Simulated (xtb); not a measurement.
Energy and gradient calculation, with input and output: C₂H₇AlBrS (charge −1)

C₂H₇AlBrS, charge −1, SMILES C[S][AlH-]([CH3])[Br], computed with GFN1-xTB (xtb 6.7.1).

The geometry comes from this level: GFN2-xTB.

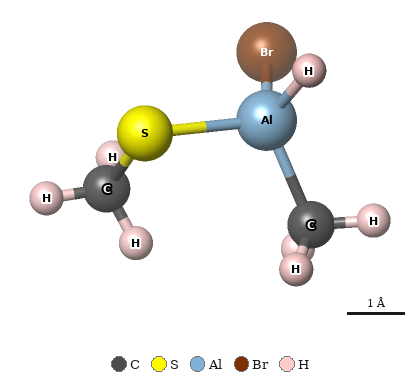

Figure 1. The input geometry (ball-and-stick view, seen on its broad side). Sticks mark near contacts.

Input file (input.xyz):
```
12

C     -2.00819000     0.26472000     0.32836000
S     -0.85945000     0.38572000     1.74981000
Al     1.08626000     0.55416000     0.54436000
C      1.24886000    -1.03311000    -0.71249000
Br     1.07975000     2.48304000    -0.75183000
H     -3.01778000     0.21823000     0.72972000
H     -1.79928000    -0.63760000    -0.24340000
H     -1.91170000     1.13934000    -0.31325000
H      2.22142000     0.71983000     1.61274000
H      0.90763000    -1.99357000    -0.30374000
H      2.31020000    -1.17955000    -0.95749000
H      0.74227000    -0.92121000    -1.68281000
```

Run on 1 thread of Intel Xeon (Granite Rapids), 96 GiB of memory available, shared host.

Launch command:
```bash
xtb input.xyz --gfn1 --chrg -1 --grad -P 1 > out.txt
```

Log:
```
* xtb version 6.7.1
   ID    Z sym.   atoms
    1    6 C      1, 4
    2   16 S      2
    3   13 Al     3
    4   35 Br     5
    5    1 H      6-12

           -------------------------------------------------
          |                Calculation Setup                |
           -------------------------------------------------

          program call               : xtb input.xyz --gfn1 --chrg -1 --grad -P 1
          coordinate file            : input.xyz
          omp threads                :                     1

########################################################################
[WARNING] Please study the warnings concerning your input carefully
-1- prog_main_parseArguments: The use of '--gfn1' is discouraged, please use '--gfn 1' next time
########################################################################

           -------------------------------------------------
          |                 G F N 1 - x T B                 |
           -------------------------------------------------

      * Hamiltonian:
        H0-scaling (s, p, d)           1.850000    2.250000    2.000000
        zeta-weighting                 0.000000
      * Dispersion:
        s8                             2.400000
        a1                             0.630000
        a2                             5.000000
        s9                             0.000000
      * Repulsion:
        kExp                           1.500000
        rExp                           1.000000
      * Coulomb:
        alpha                          2.000000
        third order                    atomic
        anisotropic                    false
      * Halogen bond correction:
        rad-scale                      1.300000
        damping                        0.440000

          ...................................................
          :                      SETUP                      :
          :.................................................:
          :  # basis functions                  52          :
          :  # atomic orbitals                  49          :
          :  # shells                           27          :
          :  # electrons                        32          :
          :  # halogen bonds                     1          :
          :  max. iterations                   250          :
          :  Hamiltonian                  GFN1-xTB          :
          :  restarted?                      false          :
          :  GBSA solvation                  false          :
          :  PC potential                    false          :
          :  electronic temp.          300.0000000     K    :
          :  accuracy                    1.0000000          :
          :  -> integral cutoff          0.2500000E+02      :
          :  -> integral neglect         0.1000000E-07      :
          :  -> SCF convergence          0.1000000E-05 Eh   :
          :  -> wf. convergence          0.2000000E-04 e    :
          :  Broyden damping             0.4000000          :
          :  net charge                         -1          :
          :  unpaired electrons                  0          :
          ...................................................

 iter      E             dE          RMSdq      gap      omega  full diag
   1    -16.4672244 -0.164672E+02  0.921E+00    1.97       0.0  T
   2    -17.0729121 -0.605688E+00  0.490E+00    1.89       1.0  T
   3    -17.3239649 -0.251053E+00  0.296E+00    5.26       1.0  T
   4    -17.3181376  0.582731E-02  0.968E-01    4.94       1.0  T
   5    -17.3276441 -0.950650E-02  0.154E-01    5.13       1.0  T
   6    -17.3282812 -0.637110E-03  0.612E-02    5.14       1.0  T
   7    -17.3282970 -0.158055E-04  0.361E-02    5.13       1.0  T
   8    -17.3283096 -0.126105E-04  0.469E-03    5.13       6.2  T
   9    -17.3283101 -0.473582E-06  0.236E-03    5.13      12.2  T
  10    -17.3283101 -0.619163E-07  0.675E-04    5.13      42.8  T
  11    -17.3283101 -0.628400E-08  0.443E-05    5.13     652.1  T
  12    -17.3283101 -0.152376E-10  0.283E-05    5.13    1019.1  T

   *** convergence criteria satisfied after 12 iterations ***

         #    Occupation            Energy/Eh            Energy/eV
      -------------------------------------------------------------
         1        2.0000           -0.6422408             -17.4763
       ...           ...                  ...                  ...
        10        2.0000           -0.3033691              -8.2551
        11        2.0000           -0.2480107              -6.7487
        12        2.0000           -0.2448288              -6.6621
        13        2.0000           -0.2400594              -6.5323
        14        2.0000           -0.2196834              -5.9779
        15        2.0000           -0.2057410              -5.5985
        16        2.0000           -0.1965293              -5.3478 (HOMO)
        17                         -0.0078913              -0.2147 (LUMO)
        18                          0.0135927               0.3699
        19                          0.0500013               1.3606
        20                          0.0592675               1.6128
        21                          0.0742731               2.0211
       ...                                ...                  ...
        49                          1.2836237              34.9292
      -------------------------------------------------------------
                  HL-Gap            0.1886381 Eh            5.1331 eV
             Fermi-level           -0.1022103 Eh           -2.7813 eV

 SCC (total)                   0 d,  0 h,  0 min,  0.011 sec
 SCC setup                      ...        0 min,  0.000 sec (  0.550%)
 Dispersion                     ...        0 min,  0.000 sec (  0.266%)
 classical contributions        ...        0 min,  0.000 sec (  0.133%)
 integral evaluation            ...        0 min,  0.003 sec ( 23.624%)
 iterations                     ...        0 min,  0.003 sec ( 29.799%)
 molecular gradient             ...        0 min,  0.005 sec ( 44.688%)
 printout                       ...        0 min,  0.000 sec (  0.887%)

         :::::::::::::::::::::::::::::::::::::::::::::::::::::
         ::                     SUMMARY                     ::
         :::::::::::::::::::::::::::::::::::::::::::::::::::::
         :: total energy             -17.207575579101 Eh    ::
         :: gradient norm              0.027431176563 Eh/a0 ::
         :: HOMO-LUMO gap              5.133102684263 eV    ::
         ::.................................................::
         :: SCC energy               -17.328310124842 Eh    ::
         :: -> electrostatic           0.111179633016 Eh    ::
         :: repulsion energy           0.125983225133 Eh    ::
         :: dispersion energy         -0.005248678596 Eh    ::
         :: halogen bond corr.        -0.000000000797 Eh    ::
         :: add. restraining           0.000000000000 Eh    ::
         :: total charge              -1.000000000000 e     ::
         :::::::::::::::::::::::::::::::::::::::::::::::::::::

           -------------------------------------------------
          |                Property Printout                |
           -------------------------------------------------

    * Orbital Energies and Occupations

         #    Occupation            Energy/Eh            Energy/eV
      -------------------------------------------------------------
         1        2.0000           -0.6422408             -17.4763
       ...           ...                  ...                  ...
         4        2.0000           -0.4269408             -11.6176
         5        2.0000           -0.3671451              -9.9905
         6        2.0000           -0.3626289              -9.8676
         7        2.0000           -0.3249412              -8.8421
         8        2.0000           -0.3208608              -8.7311
         9        2.0000           -0.3175381              -8.6407
        10        2.0000           -0.3033691              -8.2551
        11        2.0000           -0.2480107              -6.7487
        12        2.0000           -0.2448288              -6.6621
        13        2.0000           -0.2400594              -6.5323
        14        2.0000           -0.2196834              -5.9779
        15        2.0000           -0.2057410              -5.5985
        16        2.0000           -0.1965293              -5.3478 (HOMO)
        17                         -0.0078913              -0.2147 (LUMO)
        18                          0.0135927               0.3699
        19                          0.0500013               1.3606
        20                          0.0592675               1.6128
        21                          0.0742731               2.0211
        22                          0.0834368               2.2704
        23                          0.0972599               2.6466
        24                          0.1055627               2.8725
        25                          0.1176595               3.2017
        26                          0.1208354               3.2881
        27                          0.1274554               3.4682
       ...                                ...                  ...
        49                          1.2836237              34.9292
      -------------------------------------------------------------
                  HL-Gap            0.1886381 Eh            5.1331 eV
             Fermi-level           -0.1022103 Eh           -2.7813 eV

  Mulliken/CM5 charges         n(s)   n(p)   n(d)
     1C    -0.01956 -0.15129   0.998  3.021  0.000
     2S    -0.29835 -0.30898   1.875  4.437 -0.013
     3Al   -0.00657 -0.19527   1.190  1.248  0.569
     4C    -0.23760 -0.35325   1.014  3.223  0.000
     5Br   -0.20993 -0.15939   1.885  5.342 -0.016
     6H    -0.02383  0.02922   1.024  0.000  0.000
     7H     0.00647  0.06048   0.994  0.000  0.000
     8H     0.00533  0.05947   0.995  0.000  0.000
     9H    -0.20141 -0.12289   1.201  0.000  0.000
    10H    -0.00438  0.04753   1.004  0.000  0.000
    11H    -0.00518  0.04765   1.005  0.000  0.000
    12H    -0.00499  0.04673   1.005  0.000  0.000

Wiberg/Mayer (AO) data.
largest (>0.10) Wiberg bond orders for each atom

 ---------------------------------------------------------------------------
     #   Z sym  total        # sym  WBO       # sym  WBO       # sym  WBO
 ---------------------------------------------------------------------------
     1   6 C    3.999 --     6 H    0.998     7 H    0.988     8 H    0.986
                             2 S    0.978
     2  16 S    2.078 --     1 C    0.978     3 Al   0.924
     3  13 Al   3.930 --     5 Br   1.177     2 S    0.924     4 C    0.826
                             9 H    0.825
     4   6 C    3.842 --    10 H    0.957    12 H    0.953    11 H    0.950
                             3 Al   0.826
     5  35 Br   1.298 --     3 Al   1.177
     6   1 H    1.028 --     1 C    0.998
     7   1 H    1.017 --     1 C    0.988
     8   1 H    1.021 --     1 C    0.986
     9   1 H    0.961 --     3 Al   0.825
    10   1 H    1.005 --     4 C    0.957
    11   1 H    1.007 --     4 C    0.950
    12   1 H    1.005 --     4 C    0.953
 ---------------------------------------------------------------------------

Topologies differ in total number of bonds
Writing topology from bond orders to xtbtopo.mol

 dipole moment from electron density (au)
     X       Y       Z
  -1.2164  -1.9602  -1.1943  total (Debye):    6.603

           -------------------------------------------------
          | TOTAL ENERGY              -17.207575579101 Eh   |
          | GRADIENT NORM               0.027431176563 Eh/α |
          | HOMO-LUMO GAP               5.133102684263 eV   |
           -------------------------------------------------

------------------------------------------------------------------------
------------------------------------------------------------------------
 total:
 *  cpu-time:     0 d,  0 h,  0 min,  0.016 sec
 * ratio c/w:     1.000 speedup
 SCF:
 *  cpu-time:     0 d,  0 h,  0 min,  0.011 sec
 * ratio c/w:     1.000 speedup
```

Results in brief:

| quantity | value |
| --- | --- |
| outcome | converged |
| electrons treated | 32 |
| total energy | −17.207576 hartree |
| dispersion energy | −0.005249 hartree |
| basis functions | 52 |
| largest force | 0.950 eV/Å |
| HOMO | −5.35 eV |
| LUMO | −0.21 eV |
| peak memory | 0.069 GiB |
